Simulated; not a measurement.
Run report: GeNH3O, nudged elastic band

System: GeNH3O.
Method: UKS CAM-B3LYP-D4/def2-SVP.

One setting was made poor on purpose. It belongs to a series of runs on one base structure; here: band between the two ends. Figures and captions count atoms from 1; the log counts them from 0 in places.

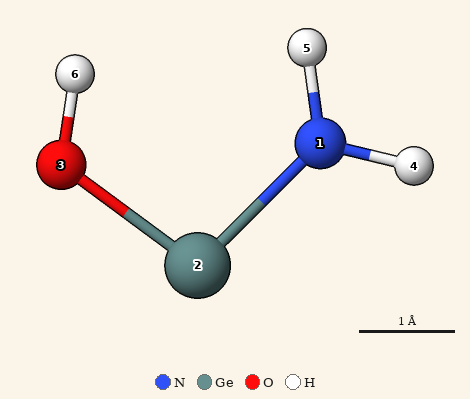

*The input geometry (ball-and-stick view, seen on its broad side; atoms are numbered from 1 in the order of the input). Sticks mark near contacts.*

Bond lengths as drawn: Ge–N 1.82 Å, Ge–O 1.79 Å, H–N 1.02 Å and H–O 0.97 Å.

The input:
```yaml
crystal:
  periodic: [false, false, false]
  atoms:
    - { symbol: "N", position_ang: [-0.77294, 0.044347, -0.56742] }
    - { symbol: Ge, position_ang: [0.578686, -1.159789, -0.341059] }
    - { symbol: O, position_ang: [1.49521, -0.305741, 0.93279] }
    - { symbol: H, position_ang: [-1.51709, -0.110053, -1.240646] }
    - { symbol: H, position_ang: [-0.895562, 0.92374, -0.071195] }
    - { symbol: H, position_ang: [1.153697, 0.543497, 1.24113] }
magnetization:
  spin_polarized: true
basis:
  gaussian: { orbitals: def2-SVP }
hamiltonian:
  xc: cam_b3lyp
  dispersion: d4
neb:
  order_check: false
  images: 5
  f_tol: 0.05
  max_iterations: 60
  initial_path: linear
  final_atoms:
    - { symbol: "N", position_ang: [-1.29163158, 0.82268704, -0.44195848] }
    - { symbol: Ge, position_ang: [-0.13658198, -0.40137291, -0.3798827] }
    - { symbol: O, position_ang: [1.31567359, -0.58832584, 0.60624641] }
    - { symbol: H, position_ang: [-0.183626, -1.64244224, -1.24884196] }
    - { symbol: H, position_ang: [-1.13959997, 1.60452348, 0.1996106] }
    - { symbol: H, position_ang: [1.47776694, 0.14093146, 1.21842613] }
```

Machine: 2 threads of Arm Neoverse V2, 24 GiB of memory available, shared host.

Launch command:
```bash
dft run input.yaml --threads 2 --pin off --max-ram 3072MiB --backend cpu --events-out ev --progress --plain --runs-dir out
```

Output:
```
Engine: dft, aarch64-unknown-linux-gnu
Functional definition: CAM-B3LYP
  parameter alpha = 0.19
  parameter beta = 0.46
  parameter omega = 0.33/bohr
  parameter ac = 0.81
  exchange = (1 - alpha - beta)*b88_x + beta*b88_x_sr(omega) + alpha*exact_x + beta*exact_x_lr(omega)
  correlation = (1 - ac)*vwn5_c + ac*lyp_c
801 factors; integrals over basis functions are off by at most 2.6e-4 eV
215 factors; integrals over basis functions are off by at most 1.6e-6 eV
mean field evaluation 1: about -60088.4963 eV, gradient 4.8e1 eV
mean field evaluation 2: about -60080.3312 eV, gradient 6.6e1 eV
mean field evaluation 4: about -60097.0492 eV, gradient 2.4e0 eV
mean field evaluation 8: about -60097.0796 eV, gradient 3.2e-2 eV
mean field -60097.07963570 eV, -2208.5269413483 hartree, gradient 5.2e-5 eV, S^2 0.000000; 0 other end points of the search recorded, 0 dependent functions left out
the calculation of the forces begins
reference -60097.07973373 eV, -2208.5269449507 hartree; 25, 25 occupied and 50, 50 virtual orbitals, 801 factors
799 factors; integrals over basis functions are off by at most 1.2e-3 eV
215 factors; integrals over basis functions are off by at most 1.4e-6 eV
mean field evaluation 16: about -60084.5276 eV, gradient 5.1e1 eV
mean field -60095.04105314 eV, -2208.4520248212 hartree, gradient 4.7e-5 eV, S^2 0.000000; 0 other end points of the search recorded, 0 dependent functions left out
[... from here on the field's lines of each further geometry are left out, up to the last ...]
NEB iter   1: max|band force component| = 6.988e0 eV/Å  barrier→ = 5.2962 eV  barrier← = 3.2546 eV  Δτ_max = 0.1992 Å  (241 SCF iters)
NEB iter   2: max|band force component| = 2.436e0 eV/Å  barrier→ = 4.4700 eV  barrier← = 2.4284 eV  Δτ_max = 0.1990 Å  (189 SCF iters)
NEB iter   3: max|band force component| = 9.907e-1 eV/Å  barrier→ = 3.9781 eV  barrier← = 1.9366 eV  Δτ_max = 0.1386 Å  (181 SCF iters)
NEB iter   4: max|band force component| = 2.400e0 eV/Å  barrier→ = 3.7528 eV  barrier← = 1.7112 eV  CI = image 3  Δτ_max = 0.1753 Å  (186 SCF iters)
NEB iter   5: max|band force component| = 8.474e-1 eV/Å  barrier→ = 4.1694 eV  barrier← = 2.1278 eV  CI = image 3  Δτ_max = 0.0299 Å  (185 SCF iters)
NEB iter   6: max|band force component| = 2.906e-1 eV/Å  barrier→ = 4.1492 eV  barrier← = 2.1077 eV  CI = image 3  Δτ_max = 0.0118 Å  (191 SCF iters)
the calculation of the forces begins
reference -60094.73932269 eV, -2208.4409364314 hartree; 25, 25 occupied and 50, 50 virtual orbitals, 801 factors
801 factors; integrals over basis functions are off by at most 9.5e-4 eV
215 factors; integrals over basis functions are off by at most 1.5e-6 eV
mean field evaluation 384: about -60092.9385 eV, gradient 1.9e-3 eV
mean field -60092.93851477 eV, -2208.3747579611 hartree, gradient 3.1e-5 eV, S^2 0.000000; 2 other end points of the search recorded, 0 dependent functions left out
the calculation of the forces begins
reference -60092.93861490 eV, -2208.3747616409 hartree; 25, 25 occupied and 50, 50 virtual orbitals, 801 factors
NEB iter   7: max|band force component| = 2.680e-2 eV/Å  barrier→ = 4.1455 eV  barrier← = 2.1040 eV  CI = image 3  Δτ_max = 0.0000 Å  (371 SCF iters)
```

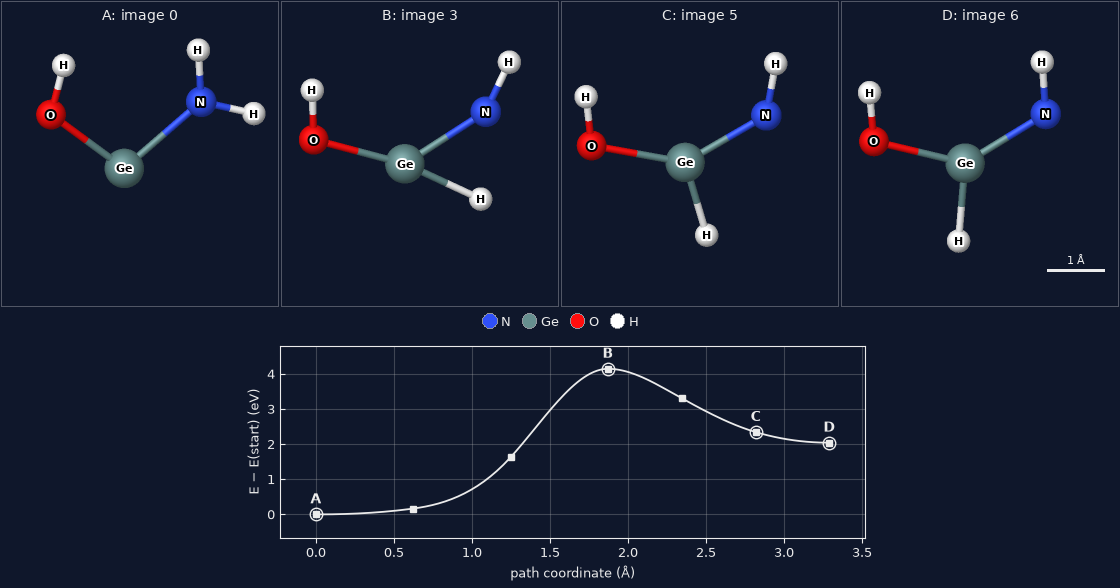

*Images of the last band (counted from 0; ball-and-stick, seen at a tilt) above the energy along the path; the line is a cubic interpolation that uses the forces.*

The highest image is number 3, 4.146 eV above the start and 2.104 eV above the end (the climbing image); the end lies 2.042 eV above the start. The path is 3.29 Å long. The band converged in 7 iterations.

```
Total energy: -60093.01388146 eV, -2208.3775276358 hartree
Atom 0 at    -1.001004     0.673330    -0.316394 Å, force     0.021739    -0.020661     0.007936 eV/Å
Atom 1 at     0.105390    -0.638873    -0.349378 Å, force    -0.015501     0.006320     0.000235 eV/Å
Atom 2 at     1.582584    -0.869765     0.619753 Å, force    -0.015769    -0.008775    -0.020652 eV/Å
Atom 3 at    -1.158277    -0.668212    -1.344381 Å, force     0.008322    -0.007000    -0.004256 eV/Å
Atom 4 at    -1.226679     1.574785     0.111984 Å, force    -0.007405     0.016213     0.002052 eV/Å
Atom 5 at     1.739987    -0.135264     1.232015 Å, force     0.008615     0.013902     0.014685 eV/Å
Dipole moment:     0.046407     0.189114     0.160009 e Å
this run last wrote the band of iteration 7 to [file]
```

The last band as extended XYZ (Å, eV, eV/Å):
```
6
Properties=species:S:1:pos:R:3:forces:R:3 image=0 energy=-60097.15930
N    -0.7729    0.0443   -0.5674    0.0028   0.0142   0.0116
Ge    0.5787   -1.1598   -0.3411    0.0066  -0.0006   0.0043
O     1.4952   -0.3057    0.9328   -0.0028   0.0014  -0.0009
H    -1.5171   -0.1101   -1.2406   -0.0062  -0.0038  -0.0070
H    -0.8956    0.9237   -0.0712   -0.0004  -0.0049  -0.0037
H     1.1537    0.5435    1.2411    0.0000  -0.0063  -0.0043
6
Properties=species:S:1:pos:R:3:forces:R:3 image=1 energy=-60096.99280
N    -0.8704    0.2149   -0.5263    0.1182  -0.1705  -0.0267
Ge    0.4446   -1.0440   -0.3647    0.1344  -0.2165  -0.0441
O     1.6044   -0.5141    0.8758   -0.0501   0.1012   0.0320
H    -1.4936   -0.1423   -1.2464   -0.2904   0.3336   0.0050
H    -1.1810    1.1149   -0.1601    0.2248  -0.1906   0.0430
H     1.5381    0.3066    1.3752   -0.1370   0.1427  -0.0092
6
Properties=species:S:1:pos:R:3:forces:R:3 image=2 energy=-60095.53189
N    -0.9797    0.4332   -0.4620    0.3963  -1.5137  -0.7205
Ge    0.2789   -0.8384   -0.3507    1.1416  -1.6697  -0.2369
O     1.6320   -0.7159    0.7605    0.2668   0.4104   0.4815
H    -1.2739   -0.3456   -1.2169   -1.7399   3.7370   1.1855
H    -1.3326    1.3575   -0.1134   -0.2054  -1.3382  -1.0660
H     1.7174    0.0452    1.3362    0.1406   0.3742   0.3563
6
Properties=species:S:1:pos:R:3:forces:R:3 image=3 energy=-60093.01378
N    -1.0010    0.6733   -0.3164    0.0217  -0.0207   0.0079
Ge    0.1054   -0.6389   -0.3494   -0.0155   0.0063   0.0002
O     1.5826   -0.8698    0.6198   -0.0158  -0.0088  -0.0207
H    -1.1583   -0.6682   -1.3444    0.0083  -0.0070  -0.0043
H    -1.2267    1.5748    0.1120   -0.0074   0.0162   0.0021
H     1.7400   -0.1353    1.2320    0.0086   0.0139   0.0147
6
Properties=species:S:1:pos:R:3:forces:R:3 image=4 energy=-60093.85400
N    -1.0232    0.8755   -0.1981   -0.2760   0.6662   0.2340
Ge   -0.0375   -0.4738   -0.3490   -0.4735   0.8021   0.1712
O     1.4741   -1.0031    0.4477   -0.3836  -0.0235  -0.3100
H    -1.0830   -0.8421   -1.4024    0.8935  -1.6764  -0.4403
H    -1.0410    1.7188    0.3505    0.3846   0.4115   0.5761
H     1.7527   -0.3394    1.1048   -0.1450  -0.1799  -0.2309
6
Properties=species:S:1:pos:R:3:forces:R:3 image=5 energy=-60094.81545
N    -1.0347    1.0723   -0.0756   -0.1578   0.3649   0.1217
Ge   -0.1708   -0.3331   -0.3581   -0.2794   0.3599   0.0204
O     1.3143   -1.0745    0.2777   -0.3304   0.1089  -0.1794
H    -0.9869   -1.0055   -1.4374    0.5855  -0.8733  -0.1342
H    -0.8131    1.8060    0.5841    0.2979   0.1355   0.3234
H     1.7332   -0.5292    0.9629   -0.1158  -0.0959  -0.1519
6
Properties=species:S:1:pos:R:3:forces:R:3 image=6 energy=-60095.11778
N    -1.0189    1.2203    0.0347   -0.0018   0.0021   0.0001
Ge   -0.3093   -0.2423   -0.4053    0.0048  -0.0030   0.0024
O     1.1510   -1.0516    0.1683   -0.0021   0.0012  -0.0017
H    -0.8806   -1.1661   -1.4625   -0.0004   0.0005  -0.0002
H    -0.5292    1.7459    0.7626    0.0001  -0.0007  -0.0008
H     1.6290   -0.5702    0.8558   -0.0005  -0.0001   0.0001
```

Results in brief:

- outcome: converged
- highest image above the start: 4.146 eV
- highest image above the end: 2.104 eV
- wall time: 80 s (CPU time 2.6 min)
- peak memory: 0.23 GiB

Remarks:

A deliberately poor setting: straight start. Whether the highest image is a saddle point, and of what order, was not checked.
